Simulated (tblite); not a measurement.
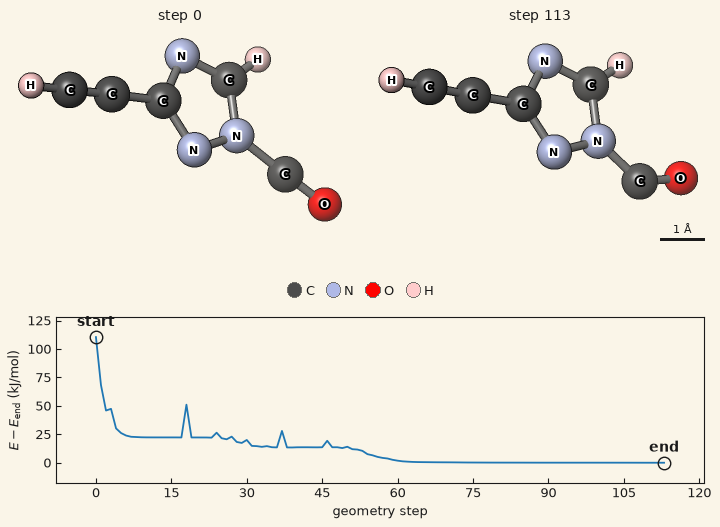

First and last geometry of a relaxation of C5H2N3O (multiplicity 2), with the history of the run. A ball-and-stick model, seen at a tilt.

Computed with GFN2-xTB geometry optimisation, gas phase (tblite). 

Q: What do the curves and the structures tell?

A: It converged. The O atom moves most after the best rigid fit: 0.65 Å. By element the largest moves are O 0.65 Å, C 0.26 Å, H 0.15 Å, N 0.14 Å. Near-neighbour distances that change, for instance: C–N 1.481 → 1.355 Å, C–N 1.317 → 1.283 Å, C–N 1.361 → 1.391 Å, C–H 1.078 → 1.049 Å. Bond angles that change, for instance: N–C–O 178.7° → 130.4°, C–N–C 124.0° → 129.5°, C–N–N 100.7° → 104.6°. The energy falls by 110.4 kJ/mol in 113 geometry steps.

Run time: the GFN2-xTB geometry optimisation behind this (11 atoms in its input) took 1 s of wall time on one thread of Arm Neoverse N1, with a peak memory of 0.18 GiB. The host was shared, so the time is rough.
